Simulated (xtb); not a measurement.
**Run report: VHSOF₂, polarizability calculation**

The run: polarizability calculation of VHSOF₂. Method and program: PTB (xtb 6.7.1 later snapshot).

The geometry comes from this level: PBE0-D4/def2-TZVP.

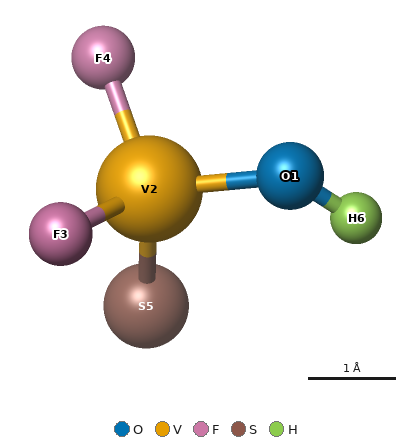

Figure 1. The structure as given in the input (ball-and-stick view, seen at a tilt; atoms are numbered from 1 in the order of the input). Sticks mark near contacts.

### Input file (start.xyz)
```
6
start
O     -1.016100     0.225800     0.876100
V      0.224900    -0.290500    -0.218700
F      1.319400    -1.328100     0.604700
F     -0.489600    -1.114500    -1.546500
S      1.205800     1.307000    -0.884900
H     -1.202300     1.136400     1.123200
```

### File .CHRG
```
0
```

### File .UHF
```
0
```

Hardware: 1 thread of Arm Neoverse V2, 24 GiB of memory available, shared host.

Run as:
```bash
xtb start.xyz --ptb --alpha | tee run.log
```

### The program's output
```
* xtb version 6.7.1
   ID    Z sym.   atoms
    1    8 O      1
    2   23 V      2
    3    9 F      3, 4
    4   16 S      5
    5    1 H      6

           -------------------------------------------------
          |                Calculation Setup                |
           -------------------------------------------------

          program call               : xtb start.xyz --ptb --alpha
          coordinate file            : start.xyz
          omp threads                :                     1

           -------------------------------------------------
          |                      P T B                      |
           -------------------------------------------------

                              @@@ @

          ...................................................
          :                      SETUP                      :
          :.................................................:
          :  # atomic orbitals                  76          :
          :  # shells                           30          :
          :  # electrons                        40          :
          :  # open shells                       0          :
          :  max. iterations                     2          :
          :  Hamiltonian                       PTB          :
          :  PC potential                    false          :
          :  electronic temp.          300.0000000     K    :
          :  -> integral cutoff          0.2500000E+02      :
          :  verbosity level                     2          :
          ...................................................

          --- Calculation progress: ---
              1st iteration...
              2nd iteration...
          --- Two-step SCF done. ---

           -------------------------------------------------
          |                Property Printout                |
           -------------------------------------------------

    * Orbital Energies and Occupations

         #    Occupation            Energy/Eh            Energy/eV
      -------------------------------------------------------------
         1        2.0000           -3.0020718             -81.6905
       ...           ...                  ...                  ...
         8        2.0000           -0.7363862             -20.0381
         9        2.0000           -0.6770557             -18.4236
        10        2.0000           -0.6648702             -18.0920
        11        2.0000           -0.6639328             -18.0665
        12        2.0000           -0.6475997             -17.6221
        13        2.0000           -0.6453992             -17.5622
        14        2.0000           -0.6004009             -16.3377
        15        2.0000           -0.5742139             -15.6252
        16        2.0000           -0.5447476             -14.8233
        17        2.0000           -0.5116375             -13.9224
        18        2.0000           -0.4163469             -11.3294
        19        2.0000           -0.3432067              -9.3391
        20        2.0000           -0.3369628              -9.1692 (HOMO)
        21                          0.0465566               1.2669 (LUMO)
        22                          0.0757207               2.0605
        23                          0.1437878               3.9127
        24                          0.1895593               5.1582
        25                          0.2049639               5.5774
        26                          0.2493541               6.7853
        27                          0.4336582              11.8004
        28                          0.4342454              11.8164
        29                          0.4775819              12.9957
        30                          0.4994364              13.5904
        31                          0.5092035              13.8561
       ...                                ...                  ...
        76                         99.5838577            2709.8147
      -------------------------------------------------------------
                  HL-Gap            0.3835194 Eh           10.4361 eV
             Fermi-level            0.0000000 Eh            0.0000 eV

    * Atomic partial charges (q)     Shell populations (p)
    ----------------------------------------------------------------------------------------------------------
      #  sym   q                     1          2          3          4          5          6          7
    ----------------------------------------------------------------------------------------------------------
      1  O    -0.26967               1.07549    0.36457    3.48431    1.27208    0.07322
      2  V     0.88194               0.78875    1.11568    0.23818    5.79100    0.65344    1.88087    1.65013
      3  F    -0.29997               1.34680    0.47209    3.96326    1.47149    0.04632
      4  F    -0.30001               1.34681    0.47210    3.96329    1.47149    0.04633
      5  S    -0.07566               1.15179    0.48679    3.26530    1.06799    0.10379
      6  H     0.06337               0.54451    0.08068    0.31144
    ----------------------------------------------------------------------------------------------------------
      total:   0.00000

Wiberg/Mayer (AO) data.
largest (>0.10) Wiberg bond orders for each atom

 ---------------------------------------------------------------------------
     #   Z sym  total        # sym  WBO       # sym  WBO       # sym  WBO
 ---------------------------------------------------------------------------
     1   8      2.349 --     2      1.231     6      0.989
     2  23      5.653 --     5      2.338     1      1.231     3      1.034
                             4      1.034
     3   9      1.178 --     2      1.034
     4   9      1.178 --     2      1.034
     5  16      2.502 --     2      2.338
     6   1      0.994 --     1      0.989
 ---------------------------------------------------------------------------

Topologies differ in total number of bonds
Writing topology from bond orders to xtbtopo.mol

 --------------------------------------
    Molecular dipole moment (a.u.)
    X        Y        Z
 --------------------------------------
   -0.5872   0.3812   0.5317
 --------------------------------------
    Total dipole moment (a.u. / Debye):
    0.8791   2.2344

 --------------------------------------
    Molecular quadrupole tensor: (a.u.)
         X         Y         Z
    X   -1.2890
    Y   -3.2062    2.5568
    Z   -2.3262    3.7237   -1.2678

 --------------------------------------
    Numerical polarizability tensor: (a.u.)
         X         Y         Z
    X   47.9942    9.9138   -7.4158
    Y    9.9138   58.4138   -6.3072
    Z   -7.4158   -6.3072   43.6141
 --------------------------------------
    Total isotropic dipole polarizability (a.u. / Å³):
   50.0074   7.4103

------------------------------------------------------------------------
------------------------------------------------------------------------
 total:
 *  cpu-time:     0 d,  0 h,  0 min,  0.022 sec
 * ratio c/w:     1.000 speedup
 SCF:
 *  cpu-time:     0 d,  0 h,  0 min,  0.021 sec
 * ratio c/w:     1.000 speedup
```

### Standard error
```
normal termination of xtb
```

### Key numbers

- outcome: converged
- electrons treated: 40
- HOMO: −9.17 eV
- LUMO: 1.27 eV
- dipole moment: 2.23 D
- peak memory: 0.073 GiB
